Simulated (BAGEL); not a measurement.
# HF/def2-SVP (density fitting with qzvpp-jkfit) run of SiPNH6O (SMILES N[SiH](O)P)

Aim: the energy change on altering one bond length of SiPNH6O at HF/def2-SVP (density fitting with qzvpp-jkfit), from 2 runs. 

Program for the calculation: BAGEL 1.2.2.

## (1) The system as given

The species is SiPNH6O (10 atoms), meant as a singlet with charge 0. SMILES: `N[SiH](O)P`. The coordinates come from a GFN2-xTB relaxation. This is one conformer, not always the lowest.

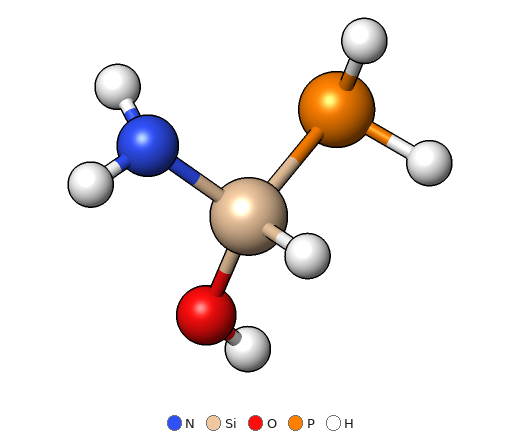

The structure, seen from a chosen angle (nitrogen blue, silicon light orange, oxygen red, phosphorus orange, hydrogen white).

## (2) A single-point energy at HF/def2-SVP (density fitting with qzvpp-jkfit)

The input, job.json:

```json
{ "bagel": [

{
  "title": "molecule",
  "basis": "svp",
  "df_basis": "qzvpp-jkfit",
  "angstrom": true,
  "geometry": [
    { "atom": "N", "xyz": [       0.425650,       1.604060,       0.195160 ] },
    { "atom": "Si", "xyz": [       0.061890,      -0.056100,       0.440620 ] },
    { "atom": "O", "xyz": [      -1.332270,      -0.238570,       1.273300 ] },
    { "atom": "P", "xyz": [      -0.176540,      -0.973760,      -1.594960 ] },
    { "atom": "H", "xyz": [       0.078480,       2.067180,      -0.629650 ] },
    { "atom": "H", "xyz": [       0.362730,       2.221720,       0.987520 ] },
    { "atom": "H", "xyz": [       1.155130,      -0.600520,       1.247140 ] },
    { "atom": "H", "xyz": [      -1.832980,      -1.049130,       1.254000 ] },
    { "atom": "H", "xyz": [       0.138510,      -2.256130,      -1.181950 ] },
    { "atom": "H", "xyz": [       1.119390,      -0.718740,      -1.991180 ] }
  ]
},

{ "title": "hf" },

{ "title": "print", "file": "orbitals.molden", "orbitals": true }

]}
```

On the command line:

```console
$ BAGEL_NUM_THREADS=1 BAGEL job.json > job.out
```

Standard output:

```text
* using 1 threads per process

  ===============================================================
  ===============================================================

  *** Geometry ***

  { "atom" : "N", "xyz" : [      0.804362,      3.031234,      0.368799 ] },
  { "atom" : "Si", "xyz" : [      0.116955,     -0.106014,      0.832651 ] },
  { "atom" : "O", "xyz" : [     -2.517625,     -0.450832,      2.406188 ] },
  { "atom" : "P", "xyz" : [     -0.333612,     -1.840140,     -3.014038 ] },
  { "atom" : "H", "xyz" : [      0.148306,      3.906404,     -1.189866 ] },
  { "atom" : "H", "xyz" : [      0.685460,      4.198442,      1.866142 ] },
  { "atom" : "H", "xyz" : [      2.182879,     -1.134818,      2.356753 ] },
  { "atom" : "H", "xyz" : [     -3.463830,     -1.982568,      2.369717 ] },
  { "atom" : "H", "xyz" : [      0.261746,     -4.263468,     -2.233562 ] },
  { "atom" : "H", "xyz" : [      2.115341,     -1.358222,     -3.762785 ] },

  Number of auxiliary basis functions:      518

  Since a DF basis is specified, we compute 2- and 3-index integrals:
    o Being stored without compression. Storage requirement is 0.037 GB

  Number of basis functions:       94
  Number of electrons      :       50

    * METHOD: MOLECULE                             0.24

  *** RHF ***

  === Nuclear Repulsion ===
   230.2189672742

      * DIIS with orbital gradients will be used.

  === RHF iteration (svp) ===
      0       -761.99637877          0.01944255           0.09
      1       -762.16616993          0.01189308           0.09
      2       -762.24550974          0.00132174           0.09
      3       -762.24726022          0.00042238           0.08
      4       -762.24738463          0.00010491           0.08
      5       -762.24739785          0.00002141           0.08
      6       -762.24739873          0.00000501           0.09
      7       -762.24739877          0.00000152           0.09
      8       -762.24739878          0.00000039           0.08
      9       -762.24739878          0.00000014           0.08
     10       -762.24739878          0.00000006           0.08
     11       -762.24739878          0.00000002           0.09
     12       -762.24739878          0.00000001           0.09
    * SCF iteration converged.

    * Permanent dipole moment:
           (    0.119334,     0.148620,    -0.099297) a.u.

    * METHOD: HF                                   1.30

    * METHOD: PRINT                                0.01

  ===============================================================
```

Wall time 1.7 s (1 thread of Arm Neoverse V2, shared host); peak memory 0.14 GiB.

## (3) The distorted shape at the same level

The input, job.json:

```json
{ "bagel" : [

{
  "title" : "molecule",
  "basis" : "svp",
  "df_basis" : "qzvpp-jkfit",
  "angstrom" : true,
  "geometry" : [
    { "atom" : "N", "xyz" : [       0.435087,       1.511424,       0.076322 ] },
    { "atom" : "Si", "xyz" : [       0.071327,      -0.148736,       0.321782 ] },
    { "atom" : "O", "xyz" : [      -1.322833,      -0.331206,       1.154462 ] },
    { "atom" : "P", "xyz" : [      -0.167103,      -1.066396,      -1.713798 ] },
    { "atom" : "H", "xyz" : [       0.087917,       1.974544,      -0.748488 ] },
    { "atom" : "H", "xyz" : [       0.362730,       2.221720,       0.987520 ] },
    { "atom" : "H", "xyz" : [       1.164567,      -0.693156,       1.128302 ] },
    { "atom" : "H", "xyz" : [      -1.823543,      -1.141766,       1.135162 ] },
    { "atom" : "H", "xyz" : [       0.147947,      -2.348766,      -1.300788 ] },
    { "atom" : "H", "xyz" : [       1.128827,      -0.811376,      -2.110018 ] }
  ]
},

{
  "title" : "hf"
},

{
  "title" : "print",
  "file" : "orbitals.molden",
  "orbitals" : true
}

]}
```

On the command line:

```console
$ BAGEL_NUM_THREADS=1 BAGEL job.json > job.out
```

Standard output:

```text
* using 1 threads per process

  ===============================================================
  ===============================================================

  *** Geometry ***

  { "atom" : "N", "xyz" : [      0.822195,      2.856177,      0.144228 ] },
  { "atom" : "Si", "xyz" : [      0.134788,     -0.281070,      0.608080 ] },
  { "atom" : "O", "xyz" : [     -2.499792,     -0.625889,      2.181617 ] },
  { "atom" : "P", "xyz" : [     -0.315779,     -2.015196,     -3.238609 ] },
  { "atom" : "H", "xyz" : [      0.166139,      3.731347,     -1.414437 ] },
  { "atom" : "H", "xyz" : [      0.685460,      4.198442,      1.866142 ] },
  { "atom" : "H", "xyz" : [      2.200713,     -1.309875,      2.132182 ] },
  { "atom" : "H", "xyz" : [     -3.445997,     -2.157625,      2.145145 ] },
  { "atom" : "H", "xyz" : [      0.279579,     -4.438524,     -2.458133 ] },
  { "atom" : "H", "xyz" : [      2.133174,     -1.533278,     -3.987356 ] },

  Number of auxiliary basis functions:      518

  Since a DF basis is specified, we compute 2- and 3-index integrals:
    o Being stored without compression. Storage requirement is 0.037 GB

  Number of basis functions:       94
  Number of electrons      :       50

    * METHOD: MOLECULE                             0.24

  *** RHF ***

  === Nuclear Repulsion ===
   229.4601139666

      * DIIS with orbital gradients will be used.

  === RHF iteration (svp) ===
      0       -761.98274394          0.01917698           0.09
      1       -762.14830218          0.01190246           0.08
      2       -762.22926992          0.00130365           0.08
      3       -762.23109230          0.00034101           0.08
      4       -762.23118024          0.00011449           0.08
      5       -762.23119423          0.00002434           0.08
      6       -762.23119528          0.00000584           0.08
      7       -762.23119535          0.00000184           0.08
      8       -762.23119535          0.00000052           0.08
      9       -762.23119535          0.00000019           0.08
     10       -762.23119535          0.00000008           0.08
     11       -762.23119535          0.00000002           0.08
     12       -762.23119535          0.00000001           0.08
    * SCF iteration converged.

    * Permanent dipole moment:
           (    0.123706,     0.128591,    -0.124759) a.u.

    * METHOD: HF                                   1.29

    * METHOD: PRINT                                0.01

  ===============================================================
```

Run time: 1.7 s. Hardware: 1 thread of Arm Neoverse V2, shared host; peak memory 0.14 GiB.

## (4) What came out

Level: HF/def2-SVP (density fitting with qzvpp-jkfit).

| quantity | value |
| --- | --- |
| first shape: total energy | -762.24740 Eh |
| first shape: dipole moment | 0.55 D |
| first shape: HOMO energy | -9.90 eV |
| first shape: LUMO energy | 4.26 eV |
| first shape: HOMO–LUMO gap | 14.16 eV |
| distorted shape: total energy | -762.23120 Eh |
| distorted shape: dipole moment | 0.55 D |
| distorted shape: HOMO energy | -9.89 eV |
| distorted shape: LUMO energy | 4.08 eV |
| distorted shape: HOMO–LUMO gap | 13.97 eV |
| energy change with the N1–H6 bond stretched from 1.007 to 1.158 Å | 0.441 eV |

**Reading.** With the N1–H6 bond stretched from 1.007 to 1.158 Å the energy rises by 0.44 eV (10.2 kcal/mol). The first shape isn't relaxed at this level, so the change isn't measured from a minimum.
